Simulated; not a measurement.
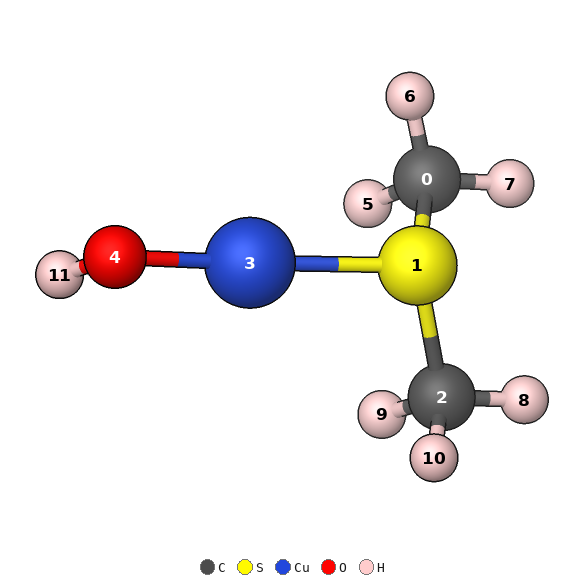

Starting geometry of the run. Atoms are numbered from 0, in the order of the input.

Input:

```yaml
crystal:
  periodic: [false, false, false]
  atoms:
    - {symbol: C, position_ang: [0.816736, 1.158062, 0.967988]}
    - {symbol: S, position_ang: [0.835223, 0.045234, -0.446795]}
    - {symbol: C, position_ang: [-0.470077, 0.778529, -1.446219]}
    - {symbol: Cu, position_ang: [0.115202, -1.857577, 0.236100]}
    - {symbol: O, position_ang: [-0.348343, -3.505940, 0.742408]}
    - {symbol: H, position_ang: [-0.165719, 1.175998, 1.438055]}
    - {symbol: H, position_ang: [1.550852, 0.781608, 1.679197]}
    - {symbol: H, position_ang: [1.104886, 2.159366, 0.645573]}
    - {symbol: H, position_ang: [-0.172554, 1.782520, -1.751310]}
    - {symbol: H, position_ang: [-1.411142, 0.808795, -0.898518]}
    - {symbol: H, position_ang: [-0.585829, 0.151361, -2.329233]}
    - {symbol: H, position_ang: [-1.192237, -3.533054, 1.196754]}
basis:
  gaussian: {orbitals: "6-31G*"}
hamiltonian: {xc: {name: BLYP}}
md: {timestep: 1 fs, n_steps: 20, ensemble: nvt_langevin, temperature: 1500, initial_velocities: maxwell_boltzmann, friction: 0.01, seed: 24}
```

It was started with:

```sh
dft run in.yaml --threads 4 --pin off --events-out ev --progress --plain --max-ram 11315MiB
```

Output (its end):

```
mean field -59703.11394592 eV, -2194.0489692885 hartree, gradient 1.6e-5 eV, S^2 0.000000; 1 other end points of the search recorded, 0 dependent functions left out
the calculation of the forces begins
reference -59703.11430985 eV, -2194.0489826626 hartree; 36, 36 occupied and 78, 78 virtual orbitals, 1361 factors
md step    20: t =    20.00 fs  T =   962.2 K  F+E_penalty+E_count = -59703.11394592 eV  E_kin = 1.492560 eV  (34 SCF iters)
Total energy: -59703.11430985 eV, -2194.0489826626 hartree
Atom 0 at     0.842594     1.507244     0.886748 Å, force    -0.009315     0.402195    -1.480829 eV/Å
Atom 1 at     0.803242    -0.054197    -0.396735 Å, force     0.481414     0.491327     0.326244 eV/Å
Atom 2 at    -0.544134     0.613848    -1.563839 Å, force     2.412437     0.184621     1.002970 eV/Å
Atom 3 at     0.115598    -1.875358     0.268741 Å, force    -0.318409     0.455979     0.459406 eV/Å
Atom 4 at    -0.477559    -3.447183     0.648117 Å, force     0.667697    -0.690221    -0.427041 eV/Å
Atom 5 at    -0.146142     1.983020     0.812136 Å, force     0.016342    -0.058404     0.060822 eV/Å
Atom 6 at     1.118913     1.402787     1.931619 Å, force    -0.054144    -1.086860     0.366812 eV/Å
Atom 7 at     1.617916     2.186970     0.471673 Å, force    -0.341538    -0.239494    -0.212476 eV/Å
Atom 8 at    -0.397550     1.646638    -1.441987 Å, force    -0.807947     1.968058     0.650466 eV/Å
Atom 9 at    -1.437984     0.160021    -1.310868 Å, force    -2.282401    -0.498788     0.631890 eV/Å
Atom 10 at    -0.326129     0.528893    -2.589557 Å, force     0.731429    -1.150647    -1.674048 eV/Å
Atom 11 at    -1.242343    -3.667416     1.192815 Å, force    -0.495566     0.222234     0.295784 eV/Å
Dipole moment:    -0.175675     1.054386    -0.081584 e Å
```

The run converged.

Run time: the run behind this (12 atoms in its input) took 35 s of wall time on 4 threads of Arm Neoverse V2. The host was shared, so the time is rough. The program was a development build.
